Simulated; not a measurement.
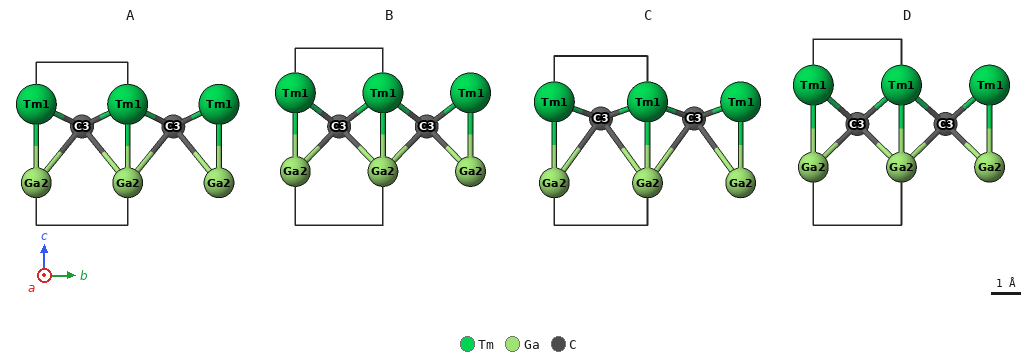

4 geometries from one relaxation of a crystal of TmGaC (a generated structure, set up in P4mm) (coarse preliminary run), in shuffled order. The picture is a ball-and-stick view of the cell of the calculation, repeated 1 × 2 × 1 with one cell outlined, seen along the a axis.

Computed with DFT PBE, scalar-relativistic, plane waves, PAW; 4f electrons in the core of a trivalent norm-conserving potential. (plane-wave cutoff 690 eV; k-point mesh 6 × 6 × 4; occupations gaussian; smearing width 0.1 eV; no spin polarisation; cell and atoms relaxed; force threshold 0.04 eV/Å; at most 70 steps)

> Order the frames from highest to lowest energy.

D, B, A, C. They are steps 0, 1, 3, 8, at +216 meV per atom, +117 meV per atom, +19.3 meV per atom relative to the last. After 7 accepted moves (8 points after the start) the energy has fallen by 216 meV per atom. Largest force component: 0.89 eV/Å at the start, 0.0073 eV/Å at the end. Pressure: −5.57 GPa at the start and 0.16 GPa at the end. The SCF was repeated once at an unchanged geometry on a basis and grid sized afresh for the cell, which shifted the energy by 2.5 meV per atom at most. The largest move relative to the cell is that of C3, 0.51 Å along +c. By element the largest moves are C 0.51 Å, Ga 0.36 Å, Tm 0.15 Å. Cell: a = b 3.075 → 3.251 Å (+5.7 %), c 6.485 → 5.900 Å (−9.0 %). Volume +1.7 %. Among the contacts that change: Ga2–C3 2.646 → 3.214 Å, Tm1–Ga2 3.622 → 3.075 Å, Tm1–C3 2.563 → 2.370 Å, Tm1–Tm1 3.075 → 3.251 Å. Among the angles between lasting bonds that change: Tm1–C3–Tm1 116.1° → 151.8°, C3–Tm1–C3 116.1° → 151.8°, Ga2–Tm1–C3 58.0° → 75.9°. The space group stays P4mm (No. 99).

Run time: the PBE cell relaxation behind this (3 atoms in its input) took 90 s of wall time on one thread of Intel Xeon at 2.7 GHz, with a peak memory of 0.38 GiB. The command was `dft run input.yaml --threads 1 --pin off --max-ram 2560MiB --backend cpu --events-out ev --progress --plain --runs-dir out`. The host was shared with other jobs. The program was a development build.
